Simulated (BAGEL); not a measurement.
**SiF2 (SMILES F[Si]F) at 4 levels**

We compute a comparison of 4 runs (B3LYP/6-31G*, B3LYP/cc-pVTZ, PBE0/cc-pVTZ, RI-MP2/cc-pVTZ) of SiF2. 

Program for the calculation: BAGEL 1.2.2.

## 1. Starting point

SiF2 has 3 atoms, charge 0, and is taken as a singlet. SMILES: `F[Si]F`. The shape is that of a GFN2-xTB optimisation.

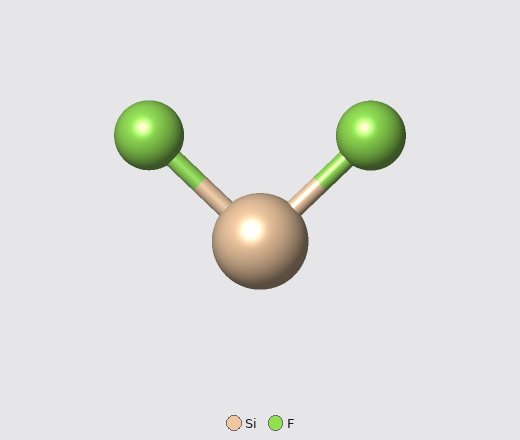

Viewed from a chosen angle; silicon light orange, fluorine green.

## 2. A single-point energy at B3LYP/6-31G(d) (density fitting with qzvpp-jkfit, spherical functions) (run 1)

File calc.json:

```json
{ "bagel" : [

{
  "title" : "molecule",
  "basis" : "6-31gs.json",
  "df_basis" : "qzvpp-jkfit",
  "angstrom" : true,
  "geometry" : [
    { "atom" : "Si", "xyz" : [       0.004220,      -0.007680,      -0.744810 ] },
    { "atom" : "F", "xyz" : [       1.165930,      -0.017340,       0.380560 ] },
    { "atom" : "F", "xyz" : [      -1.170150,       0.025020,       0.364240 ] }
  ]
},

{
  "title" : "ks",
  "xc_func" : "b3lyp"
},

{
  "title" : "print",
  "file" : "orbitals.molden",
  "orbitals" : true
}

]}
```

The basis set 6-31G* is read from a file made from the Basis Set Exchange's data (not shown).

Command:

```sh
BAGEL_NUM_THREADS=1 BAGEL calc.json > calc.out
```

What it wrote:

```text
* using 1 threads per process

  ===============================================================
  ===============================================================

  *** Geometry ***

  { "atom" : "Si", "xyz" : [      0.007975,     -0.014513,     -1.407487 ] },
  { "atom" : "F", "xyz" : [      2.203288,     -0.032768,      0.719154 ] },
  { "atom" : "F", "xyz" : [     -2.211263,      0.047281,      0.688314 ] },

  Number of auxiliary basis functions:      282

  Since a DF basis is specified, we compute 2- and 3-index integrals:
    o Being stored without compression. Storage requirement is 0.005 GB

  Number of basis functions:       46
  Number of electrons      :       32

    * METHOD: MOLECULE                             0.05

  *** Kohn-Sham DFT ***

    * Removing 3733 points whose weight is below 1.00e-10
    * Grid points: 40985

  === Nuclear Repulsion ===
   100.8382291270

       - DIIS with orbital gradients will be used.

  === KS iteration (b3lyp / 6-31gs.json) ===
      0       -474.55573361          0.17073483           0.06
      1       -456.66913701          0.25344018           0.05
      2       -476.49649851          0.17967884           0.04
      3       -488.78732034          0.03204936           0.04
      4       -489.23744889          0.00750663           0.04
      5       -489.25014777          0.00292539           0.04
      6       -489.25128757          0.00094962           0.04
      7       -489.25142289          0.00022818           0.04
      8       -489.25143101          0.00007171           0.04
      9       -489.25143174          0.00001986           0.04
     10       -489.25143181          0.00000165           0.04
     11       -489.25143181          0.00000027           0.04
     12       -489.25143181          0.00000004           0.04
     13       -489.25143181          0.00000001           0.04
     14       -489.25143181          0.00000001           0.04
    * SCF iteration converged.

    * Permanent dipole moment:
           (   -0.000715,     0.005558,     0.542993) a.u.

    * METHOD: KS                                   0.74

    * METHOD: PRINT                                0.00

  ===============================================================
```

Run time: 0.93 s. Hardware: 1 thread of Arm Neoverse V2, shared host; peak memory 0.13 GiB.

## 3. A single-point energy at B3LYP/cc-pVTZ (density fitting with qzvpp-jkfit) (run 2)

File job.json:

```json
{ "bagel": [

{
  "title": "molecule",
  "basis": "cc-pvtz.json",
  "df_basis": "qzvpp-jkfit",
  "angstrom": true,
  "geometry": [
    { "atom": "Si", "xyz": [    0.004220,   -0.007680,   -0.744810 ] },
    { "atom": "F", "xyz": [    1.165930,   -0.017340,    0.380560 ] },
    { "atom": "F", "xyz": [   -1.170150,    0.025020,    0.364240 ] }
  ]
},
{ "title": "ks", "xc_func": "b3lyp" },
{ "title": "print", "file": "orbitals.molden", "orbitals": true }

]}
```

The basis set cc-pVTZ is read from a file made from the Basis Set Exchange's data (not shown).

Command:

```sh
BAGEL_NUM_THREADS=1 BAGEL job.json > job.out
```

What it wrote:

```text
* using 1 threads per process

  ===============================================================
  ===============================================================

  *** Geometry ***

  { "atom" : "Si", "xyz" : [      0.007975,     -0.014513,     -1.407487 ] },
  { "atom" : "F", "xyz" : [      2.203288,     -0.032768,      0.719154 ] },
  { "atom" : "F", "xyz" : [     -2.211263,      0.047281,      0.688314 ] },

  Number of auxiliary basis functions:      282

  Since a DF basis is specified, we compute 2- and 3-index integrals:
    o Being stored without compression. Storage requirement is 0.020 GB

  Number of basis functions:       94
  Number of electrons      :       32

    * METHOD: MOLECULE                             0.08

  *** Kohn-Sham DFT ***

    * Removing 3733 points whose weight is below 1.00e-10
    * Grid points: 40985

  === Nuclear Repulsion ===
   100.8382291270

       - DIIS with orbital gradients will be used.

  === KS iteration (b3lyp / cc-pvtz.json) ===
      0       -453.25349236          0.16190611           0.11
      1       -444.07185211          0.19974013           0.09
      2       -471.53902008          0.12846001           0.08
      3       -488.62747447          0.03244699           0.08
      4       -489.35324325          0.00890177           0.08
      5       -489.37425735          0.00381481           0.08
      6       -489.37919915          0.00129266           0.08
      7       -489.37992765          0.00021788           0.08
      8       -489.37994452          0.00004784           0.08
      9       -489.37994522          0.00001059           0.08
     10       -489.37994522          0.00001073           0.08
     11       -489.37994527          0.00000032           0.08
     12       -489.37994527          0.00000004           0.08
     13       -489.37994527          0.00000001           0.08
     14       -489.37994527          0.00000000           0.08
    * SCF iteration converged.

    * Permanent dipole moment:
           (   -0.000880,     0.006348,     0.620257) a.u.

    * METHOD: KS                                   1.44

    * METHOD: PRINT                                0.02

  ===============================================================
```

Run time: 1.7 s. Hardware: 1 thread of Arm Neoverse V2, shared host; peak memory 0.21 GiB.

## 4. The energy at PBE0/cc-pVTZ (density fitting with qzvpp-jkfit) (run 3)

File input.json:

```json
{ "bagel": [

{
  "title": "molecule",
  "basis": "cc-pvtz.json",
  "df_basis": "qzvpp-jkfit",
  "angstrom": "true",
  "geometry": [
    { "atom": "Si", "xyz": [       0.004220,      -0.007680,      -0.744810 ] },
    { "atom": "F", "xyz": [       1.165930,      -0.017340,       0.380560 ] },
    { "atom": "F", "xyz": [      -1.170150,       0.025020,       0.364240 ] }
  ]
},

{
  "title": "ks",
  "xc_func": "pbe0"
},

{
  "title": "print",
  "file": "orbitals.molden",
  "orbitals": "true"
}

]}
```

The basis set cc-pVTZ is read from a file made from the Basis Set Exchange's data (not shown).

Command:

```sh
BAGEL_NUM_THREADS=1 BAGEL input.json > input.out
```

What it wrote:

```text
* using 1 threads per process

  ===============================================================
  ===============================================================

  *** Geometry ***

  { "atom" : "Si", "xyz" : [      0.007975,     -0.014513,     -1.407487 ] },
  { "atom" : "F", "xyz" : [      2.203288,     -0.032768,      0.719154 ] },
  { "atom" : "F", "xyz" : [     -2.211263,      0.047281,      0.688314 ] },

  Number of auxiliary basis functions:      282

  Since a DF basis is specified, we compute 2- and 3-index integrals:
    o Being stored without compression. Storage requirement is 0.020 GB

  Number of basis functions:       94
  Number of electrons      :       32

    * METHOD: MOLECULE                             0.08

  *** Kohn-Sham DFT ***

    * Removing 3733 points whose weight is below 1.00e-10
    * Grid points: 40985

  === Nuclear Repulsion ===
   100.8382291270

       - DIIS with orbital gradients will be used.

  === KS iteration (pbe0 / cc-pvtz.json) ===
      0       -452.92326814          0.16127526           0.11
      1       -443.50647402          0.19520684           0.09
      2       -471.44886223          0.12712881           0.08
      3       -488.39345065          0.02797559           0.08
      4       -489.01680049          0.00908908           0.08
      5       -489.04109277          0.00239756           0.08
      6       -489.04308222          0.00073123           0.08
      7       -489.04331605          0.00016194           0.08
      8       -489.04332353          0.00004808           0.08
      9       -489.04332426          0.00000455           0.08
     10       -489.04332426          0.00000488           0.08
     11       -489.04332427          0.00000010           0.08
     12       -489.04332427          0.00000002           0.08
     13       -489.04332427          0.00000001           0.08
    * SCF iteration converged.

    * Permanent dipole moment:
           (   -0.000691,     0.006085,     0.594950) a.u.

    * METHOD: KS                                   1.34

    * METHOD: PRINT                                0.02

  ===============================================================
```

It took 1.6 s on 1 thread of Arm Neoverse V2, shared host; peak memory 0.21 GiB.

## 5. The energy at RI-MP2/cc-pVTZ (density fitting with qzvpp-jkfit) (run 4)

Changes to job.json since step 3:

```diff
@@ -6,3 +6,3 @@
   "df_basis": "qzvpp-jkfit",
-  "angstrom": true,
+  "angstrom": "true",
   "geometry": [
@@ -13,4 +13,11 @@
 },
-{ "title": "ks", "xc_func": "b3lyp" },
-{ "title": "print", "file": "orbitals.molden", "orbitals": true }
+{
+  "title": "hf",
+  "charge": 0
+},
+{
+  "title": "mp2",
+  "charge": 0,
+  "ncore": 7
+}
```

The basis set cc-pVTZ is read from a file made from the Basis Set Exchange's data (not shown).

Command:

```sh
BAGEL_NUM_THREADS=1 BAGEL job.json > job.out
```

What it wrote:

```text
* using 1 threads per process

  ===============================================================
  ===============================================================

  *** Geometry ***

  { "atom" : "Si", "xyz" : [      0.007975,     -0.014513,     -1.407487 ] },
  { "atom" : "F", "xyz" : [      2.203288,     -0.032768,      0.719154 ] },
  { "atom" : "F", "xyz" : [     -2.211263,      0.047281,      0.688314 ] },

  Number of auxiliary basis functions:      282

  Since a DF basis is specified, we compute 2- and 3-index integrals:
    o Being stored without compression. Storage requirement is 0.020 GB

  Number of basis functions:       94
  Number of electrons      :       32

    * METHOD: MOLECULE                             0.08

  *** RHF ***

  === Nuclear Repulsion ===
   100.8382291270

      * DIIS with orbital gradients will be used.

  === RHF iteration (cc-pvtz.json) ===
      0       -487.66559295          0.02480428           0.02
      1       -487.83133095          0.01959587           0.02
      2       -487.99375576          0.00118816           0.02
      3       -487.99511770          0.00026241           0.02
      4       -487.99518135          0.00007766           0.02
      5       -487.99518777          0.00001881           0.02
      6       -487.99518805          0.00000427           0.02
      7       -487.99518806          0.00000228           0.02
      8       -487.99518806          0.00000042           0.02
      9       -487.99518806          0.00000012           0.02
     10       -487.99518806          0.00000002           0.02
     11       -487.99518806          0.00000001           0.02
    * SCF iteration converged.

    * Permanent dipole moment:
           (   -0.000951,     0.007085,     0.692369) a.u.

    * METHOD: HF                                   0.32

  *** RHF ***

  === Nuclear Repulsion ===
   100.8382291270

      * DIIS with orbital gradients will be used.

  === RHF iteration (cc-pvtz.json) ===
      0       -487.99518806          0.00000000           0.02
    * SCF iteration converged.

    * Permanent dipole moment:
           (   -0.000951,     0.007085,     0.692369) a.u.

  === DF-MP2 calculation ===

    * freezing 7 orbitals
    * 3-index integral transformation done
    * assembly done

      MP2 correlation energy:   -0.6011517817      0.02

      MP2 total energy:       -488.5963398453

    * METHOD: MP2                                  0.06

  ===============================================================
```

Run time: 0.58 s. Hardware: 1 thread of Arm Neoverse V2, shared host.

## 6. Overview of the runs

| run | level | frozen core orbitals | energy (Eh) | dipole moment (D) | HOMO energy (eV) | LUMO energy (eV) | wall time |
| --- | --- | --- | --- | --- | --- | --- | --- |
| 1 | B3LYP/6-31G* (density fitting with qzvpp-jkfit, spherical functions) | – | -489.251432 | 1.38 | -8.13 | -2.14 | 0.93 s |
| 2 | B3LYP/cc-pVTZ (density fitting with qzvpp-jkfit) | – | -489.379945 | 1.58 | -8.34 | -2.40 | 1.7 s |
| 3 | PBE0/cc-pVTZ (density fitting with qzvpp-jkfit) | – | -489.043324 | 1.51 | -8.54 | -2.20 | 1.6 s |
| 4 | RI-MP2/cc-pVTZ (density fitting with qzvpp-jkfit) | 7 | -488.596340 | – | – | – | 0.58 s |

## 7. Summary of results

| quantity | value |
| --- | --- |
| run 4: total energy | -488.59634 Eh |
| run 4: correlation energy (7 core orbitals frozen) | -601.2 mEh |

**Reading.** Over runs 1, 2, 3 the dipole moment (its size) runs from 1.38 D (B3LYP/6-31G*) to 1.58 D (B3LYP/cc-pVTZ). Over runs 1, 2, 3 the HOMO–LUMO gap runs from 5.94 eV (B3LYP/cc-pVTZ) to 6.34 eV (PBE0/cc-pVTZ). Totals of different functionals can't be ranked against each other. All runs together took 4.8 s, the longest 1.7 s.
